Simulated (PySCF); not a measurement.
The calculation's input:

```
{"job": {"kind": "sp", "xc": "PBE0", "basis": "ma-def2-SVP", "d3": "d3bj", "grid": 2}, "charge": 1, "multiplicity": 2}
Sn     0.245050     0.331887     1.086130
Cl    -1.288548     0.402312     2.873476
Cl    -0.288512    -1.864535    -0.078795
Sn     0.213973    -0.504102    -2.277374
Cl     2.169280     0.300384    -0.832072
Cl    -1.038797     1.342115    -0.857796
```

Launched as:

```sh
OMP_NUM_THREADS=1 python redox_run.py task.json out
```

Geometry: PBE0-D3(BJ)/def2-SVP; core potentials replace the inner electrons of Sn.

The calculation used DFT single point, gas phase, functional PBE0 (PySCF 2.14.0, density-fitted response routines).

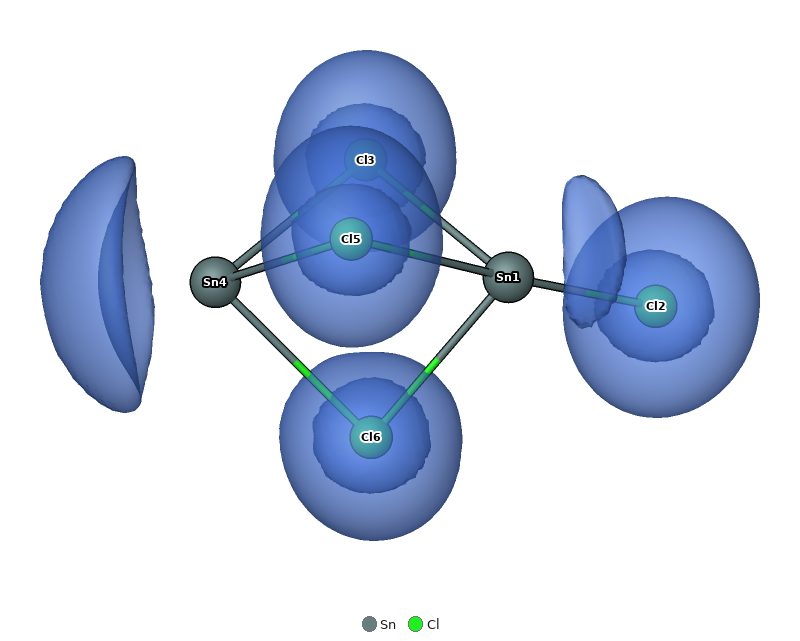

Cl$_{4}$Sn$_{2}$ (charge +1, doublet). Isosurface of the electron localisation function at 0.75 (blue), seen at a tilt. Core shells and regions of very low density are left out.

> What do the ELF domains correspond to?

At this value the surface marks out two lobes on Sn, pointing away from the bonds (non-bonding electrons) and four regions wrapped around Cl (the valence shell of each).

Values along some short contacts:
Sn–Cl (2.36 Å): the ELF peaks at about 0.80 in the valence shell of Cl, 0.8 Å from its nucleus, and drops to about 0.20 between the two atoms. Sn–Cl (2.54 Å): the ELF peaks at about 0.85 in the valence shell of Cl, 0.8 Å from its nucleus, and drops to about 0.15 between the two atoms.

Cost: the PySCF run behind this (6 atoms in its input) took 17 s of wall time on one thread of Intel Xeon Platinum 8375C, with a peak memory of 0.62 GiB. The host was shared, so the time is rough.
